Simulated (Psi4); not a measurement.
**Run report: C2H5AlO, single-point calculation**

The run: single-point calculation of C2H5AlO. Method and program: PBE0/def2-SVP, RKS, dispersion D4 (Psi4 1.11).

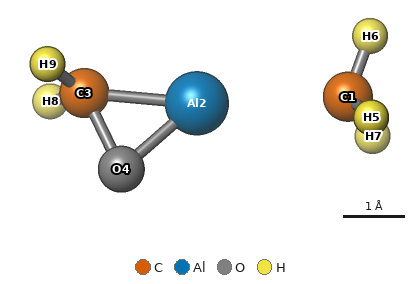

The structure as given in the input (ball-and-stick view, seen at a tilt; atoms are numbered from 1 in the order of the input). Sticks mark near contacts.

**Input file (job.dat)**
```
memory 1600 mb

molecule mol {
  0 1
  C     -0.887554     1.739259    -1.419201
  Al     0.051300    -0.076700     0.044200
  C      0.678700    -1.280200     1.349300
  O      0.789300    -1.609500    -0.097900
  H     -0.176954     1.994059    -2.209801
  H     -1.116854     2.645059    -0.855201
  H     -1.807854     1.395859    -1.899801
  H      0.038500    -1.980500     1.887700
  H      1.653200    -1.197400     1.832800
  symmetry c1
}

set basis def2-SVP

energy_value, wavefunction = energy("pbe0-d4", return_wfn=True)
```

Launch command:
```bash
psi4 -i job.dat -o job.out -n 1
```

**The program's output**
```
Psi4 1.11 release

   => Loading Basis Set <=

    Name: DEF2-SVP
    Role: ORBITAL
    Keyword: BASIS

   => PBE0-D4(BJ,EEQ)ATM: Empirical Dispersion <=

        a1 =       0.400856
        a2 =       5.029288
       alp =      16.000000
        s6 =       1.000000
        s8 =       1.200655
        s9 =       1.000000
        ga =       3.000000
        gc =       2.000000
        wf =       6.000000

         ---------------------------------------------------------
                                   SCF
                              RKS Reference
                        1 Threads,   1525 MiB Core
         ---------------------------------------------------------

  ==> Geometry <==

    Molecular point group: c1
    Full point group: C1

    Geometry (in Angstrom), charge = 0, multiplicity = 1:

       Center              X                  Y                   Z               Mass
    ------------   -----------------  -----------------  -----------------  -----------------
         C           -1.027547266377     2.008994490869    -1.384956050405    12.000000000000
         AL          -0.088693266377     0.193035490869     0.078444949595    26.981538530000
         C            0.538706733623    -1.010464509131     1.383544949595    12.000000000000
         O            0.649306733623    -1.339764509131    -0.063655050405    15.994914619570
         H           -0.316947266377     2.263794490869    -2.175556050405     1.007825032230
         H           -1.256847266377     2.914794490869    -0.820956050405     1.007825032230
         H           -1.947847266377     1.665594490869    -1.865556050405     1.007825032230
         H           -0.101493266377    -1.710764509131     1.921944949595     1.007825032230
         H            1.513206733623    -0.927664509131     1.867044949595     1.007825032230

  Running in c1 symmetry.

  Rotational constants: A =      0.76046  B =      0.09106  C =      0.08391 [cm^-1]
  Rotational constants: A =  22798.02603  B =   2729.99213  C =   2515.53600 [MHz]
  Nuclear repulsion =  136.574366468387439

  Charge       = 0
  Multiplicity = 1
  Electrons    = 38
  Nalpha       = 19
  Nbeta        = 19

  ==> Algorithm <==

  SCF Algorithm Type is DF.
  DIIS enabled.
  MOM disabled.
  Fractional occupation disabled.
  Guess Type is SAD.
  Energy threshold   = 1.00e-06
  Density threshold  = 1.00e-06
  Integral threshold = 1.00e-12

  ==> Primary Basis <==

  Basis Set: DEF2-SVP
    Blend: DEF2-SVP
    Number of shells: 41
    Number of basis functions: 85
    Number of Cartesian functions: 89
    Spherical Harmonics?: true
    Max angular momentum: 2

  ==> DFT Potential <==

   => LibXC <=

    Version 7.1.2

   => Composite Functional: PBE0-D4BJEEQATM <=

    PBE0-d4bjeeqatm Hyb-GGA Exchange-Correlation Functional

    Deriv               =              1
    GGA                 =           TRUE
    Meta                =          FALSE

    Exchange Hybrid     =           TRUE
    MP2 Hybrid          =          FALSE

   => Exchange Functionals <=

    0.7500   Perdew, Burke & Ernzerhof

   => Exact (HF) Exchange <=

    0.2500               HF

   => Correlation Functionals <=

    1.0000   Perdew, Burke & Ernzerhof

   => LibXC Density Thresholds  <==

    XC_HYB_GGA_XC_PBEH:  1.00E-15

   => Molecular Quadrature <=

    Radial Scheme          =       TREUTLER
    Pruning Scheme         =           NONE
    Nuclear Scheme         =       TREUTLER

    Blocking Scheme        =         OCTREE
    BS radius alpha        =              1
    Pruning alpha          =              1
    Radial Points          =             75
    Spherical Points       =            302
    Total Points           =         195843
    Total Blocks           =           1523
    Max Points             =            256
    Max Functions          =             84
    Weights Tolerance      =       1.00E-15

   => Loading Basis Set <=

    Name: (DEF2-SVP AUX)
    Role: JKFIT
    Keyword: DF_BASIS_SCF

  ==> Integral Setup <==

  DFHelper Memory: AOs need 0.025 GiB; user supplied 0.785 GiB.
  SCF_SUBTYPE=INCORE selected. In-core MEM_DF algorithm will be used.
  Using in-core AOs.

  ==> MemDFJK: Density-Fitted J/K Matrices <==

    J tasked:                   Yes
    K tasked:                   Yes
    wK tasked:                   No
    Memory [MiB]:               803
    Algorithm:                 Core
    Schwarz Cutoff:           1E-12
    Mask sparsity (%):       7.4740
    Fitting Condition:        1E-10

   => Auxiliary Basis Set <=

  Basis Set: (DEF2-SVP AUX)
    Blend: DEF2-UNIVERSAL-JKFIT
    Number of shells: 143
    Number of basis functions: 445
    Number of Cartesian functions: 526
    Spherical Harmonics?: true
    Max angular momentum: 4

  Cached 100.0% of DFT collocation blocks in 0.333 [GiB].

  Minimum eigenvalue in the overlap matrix is 1.0498343619E-02.
  Reciprocal condition number of the overlap matrix is 2.0660890201E-03.
    Using symmetric orthogonalization.

  ==> Pre-Iterations <==

  SCF Guess: Superposition of Atomic Densities via on-the-fly atomic UHF (no occupation information).

   -------------------------
    Irrep   Nso     Nmo
   -------------------------
     A         85      85
   -------------------------
    Total      85      85
   -------------------------

  ==> Iterations <==

                           Total Energy        Delta E     RMS |[F,P]|

   @DF-RKS iter SAD:  -395.43007168907803   -3.95430e+02   0.00000e+00
   @DF-RKS iter   1:  -395.84553931548265   -4.15468e-01   1.08950e-02 DIIS/ADIIS
   @DF-RKS iter   2:  -394.48266894154591    1.36287e+00   2.15279e-02 DIIS/ADIIS
   @DF-RKS iter   3:  -396.21010245808884   -1.72743e+00   5.33207e-03 DIIS/ADIIS
   @DF-RKS iter   4:  -396.30738244240717   -9.72800e-02   1.80504e-03 DIIS/ADIIS
   @DF-RKS iter   5:  -396.31903779782760   -1.16554e-02   3.52301e-04 DIIS/ADIIS
   @DF-RKS iter   6:  -396.31947434144058   -4.36544e-04   1.72335e-04 DIIS/ADIIS
   @DF-RKS iter   7:  -396.31960656843501   -1.32227e-04   4.11327e-05 DIIS
   @DF-RKS iter   8:  -396.31961254143818   -5.97300e-06   5.32636e-06 DIIS
   @DF-RKS iter   9:  -396.31961269117608   -1.49738e-07   1.00782e-06 DIIS
   @DF-RKS iter  10:  -396.31961269640794   -5.23187e-09   3.14997e-07 DIIS
  Energy and wave function converged.

  ==> Post-Iterations <==

   Electrons on quadrature grid:
      Ntotal   =   38.0000143746 ; deviation = 1.437e-05

    Orbital Energies [Eh]
    ---------------------

    Doubly Occupied:

       1A    -56.172653     2A    -19.178966     3A    -10.258412
       4A    -10.255920     5A     -4.204899     6A     -2.741053
       7A     -2.735924     8A     -2.734226     9A     -0.977360
      10A     -0.693546    11A     -0.633415    12A     -0.443706
      13A     -0.432538    14A     -0.414402    15A     -0.412802
      16A     -0.397396    17A     -0.302762    18A     -0.279219
      19A     -0.236528

    Virtual:

      20A     -0.060453    21A     -0.028947    22A      0.021630
      23A      0.085504    24A      0.098750    25A      0.144361
      26A      0.145017    27A      0.150391    28A      0.158497
      29A      0.170377    30A      0.266827    31A      0.337010
      32A      0.359372    33A      0.364069    34A      0.392033
      35A      0.409990    36A      0.458322    37A      0.466257
      38A      0.502092    39A      0.531820    40A      0.546046
      41A      0.595079    42A      0.674616    43A      0.677580
      44A      0.683739    45A      0.691422    46A      0.702981
      47A      0.708141    48A      0.753076    49A      0.770028
      50A      0.812618    51A      0.967423    52A      1.054755
      53A      1.112080    54A      1.166533    55A      1.173935
      56A      1.231188    57A      1.300728    58A      1.510682
      59A      1.540273    60A      1.644389    61A      1.676853
      62A      1.685780    63A      1.708183    64A      1.714373
      65A      1.764087    66A      1.894334    67A      1.930118
      68A      1.944981    69A      1.951497    70A      2.114520
      71A      2.137765    72A      2.242199    73A      2.423494
      74A      2.436945    75A      2.441295    76A      2.690360
      77A      2.741412    78A      2.758428    79A      2.853905
      80A      2.860166    81A      2.933859    82A      2.936792
      83A      3.010504    84A      3.127037    85A      3.322228

    Final Occupation by Irrep:
              A
    DOCC [    19 ]
    NA   [    19 ]
    NB   [    19 ]

  @DF-RKS Final Energy:  -396.31961269640794

   => Energetics <=

    Nuclear Repulsion Energy =            136.5743664683874385
    One-Electron Energy =                -817.4347139024589524
    Two-Electron Energy =                 314.5237159214725011
    DFT Exchange-Correlation Energy =     -29.9786600393684921
    Empirical Dispersion Energy =          -0.0043211444404452
    VV10 Nonlocal Energy =                  0.0000000000000000
    Total Energy =                       -396.3196126964079440

Computation Completed

Properties will be evaluated at   0.000000,   0.000000,   0.000000 [a0]

Properties computed using the SCF density matrix

 Multipole Moments:

 ------------------------------------------------------------------------------------
     Multipole            Electronic (a.u.)      Nuclear  (a.u.)        Total (a.u.)
 ------------------------------------------------------------------------------------

 L = 1.  Multiply by 2.5417464519 to convert [e a0] to [Debye]
 Dipole X            :          1.4626342           -1.8926176           -0.4299835
 Dipole Y            :         -2.8691622            3.7573040            0.8881418
 Dipole Z            :          1.1424326           -1.0790353            0.0633973
 Magnitude           :                                                    0.9887876

 ------------------------------------------------------------------------------------

	total time  =          9 seconds =       0.15 minutes

    Psi4 run time: 0:00:08.59
```

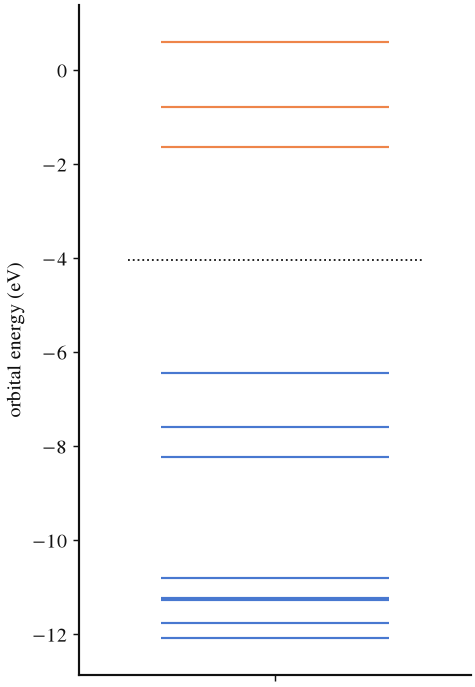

Orbital energies near the frontier; the dotted line parts filled from empty levels, and levels within 0.02 eV of each other stand side by side. Highest filled −6.44 eV, lowest empty −1.65 eV, 4.79 eV apart.

**Results in brief**

```json
{"quantity": "outcome", "value": "converged"}
{"quantity": "total energy", "value": "−396.319613 hartree"}
{"quantity": "dispersion energy", "value": "−0.004321 hartree"}
{"quantity": "basis functions", "value": "85"}
{"quantity": "HOMO", "value": "−6.44 eV"}
{"quantity": "LUMO", "value": "−1.65 eV"}
{"quantity": "dipole moment", "value": "2.51 D"}
{"quantity": "hardware", "value": "1 thread of Intel Xeon @ 2.50GHz (Skylake/Cascade Lake), 160 GiB of memory available, shared host"}
{"quantity": "wall time", "value": "10 s"}
{"quantity": "peak memory", "value": "0.58 GiB"}
```
